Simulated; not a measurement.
**C₃H₈O₂Si (SMILES O[SiH2]OC1CC1): density, localisation and related maps**

```xyz
14

O     2.5154    0.9543    1.0738
Si    2.0273    0.1102   -0.2658
O     0.4449    0.4978   -0.5979
C    -0.5757    0.0206    0.2995
C    -1.4473   -1.0909   -0.2185
C    -1.9842    0.3078   -0.1482
H     2.2733    1.8924    1.0632
H     2.8840    0.5103   -1.4036
H     2.1586   -1.3420   -0.0090
H    -0.4042    0.0765    1.3733
H    -1.2295   -1.5009   -1.1977
H    -1.8181   -1.8163    0.4958
H    -2.1231    0.8470   -1.0780
H    -2.7213    0.5332    0.6129
```

Computed with an electronic-structure code, SCF PBE, Gaussian basis.

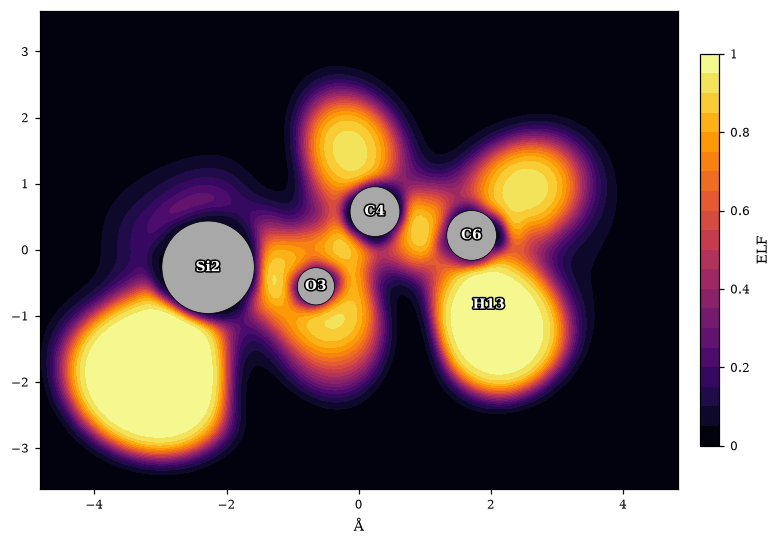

Figure 1. Electron localisation function on the plane of atoms O3, C4 and C6. Grey discs cover the atomic cores.

**Describe what can be read from this map.**

The section cuts through Si, O, C and H sites. C–O (1.44 Å): the ELF peaks at about 0.85 between the atoms; a shared but strongly polarised pair. C–C (1.51 Å): the ELF peaks at about 0.90 between the atoms; a covalent bond. Si–O (1.66 Å): the ELF peaks at about 0.90 between the atoms (a shared but strongly polarised pair). C–H (1.08 Å): the ELF climbs to about 1 towards the hydrogen, as it does in any bond to H (a covalent bond by its length). The ELF also peaks beside O3, away from the bonds: lone-pair regions.

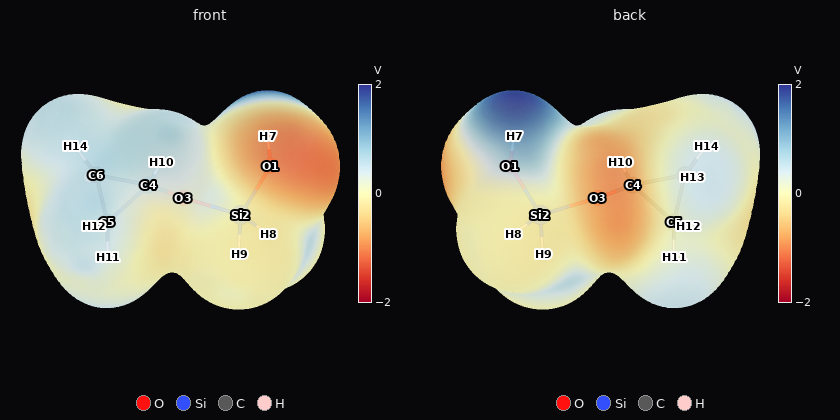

Figure 2. The electrostatic potential painted on the density surface at 0.001 e/bohr³, seen from the front and from behind; red is negative and blue positive.

**Which sites attract a positive test charge, and which a negative one?**

A positive charge is drawn to the negative regions and a negative charge to the positive ones. The most negative region (about −1.1 V) lies over O1, the most positive (about +1.9 V) over H7. O1 is a likely acceptor of a hydrogen bond.

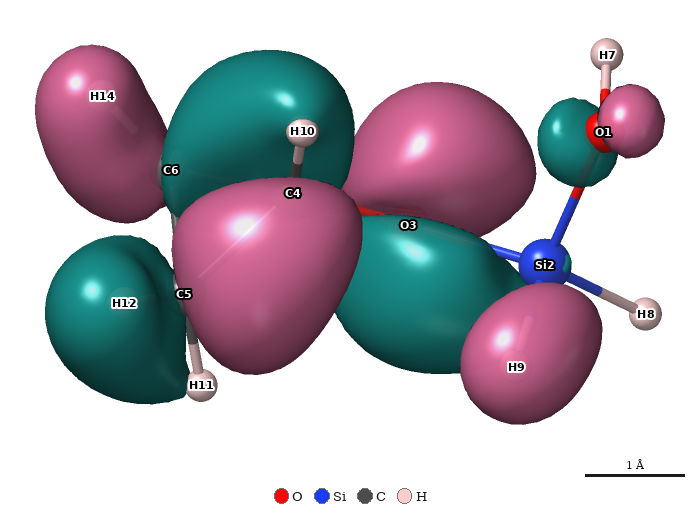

Figure 3. The HOMO at ±0.08 Å⁻³ᐟ² (teal and pink are the two phases), seen across its widest extent.

**Describe this orbital and give its energy.**

By Hirshfeld shares it lies mainly on O3 (about 35 %), C4 (about 20 %), C5 (about 15 %) and C6 (about 10 %). Its energy is −6.28 eV.

Timing: the run behind this (14 atoms in its input) took 7.6 s (wall time) on one thread of Arm Neoverse V1. The host was shared, and the program was a development build.
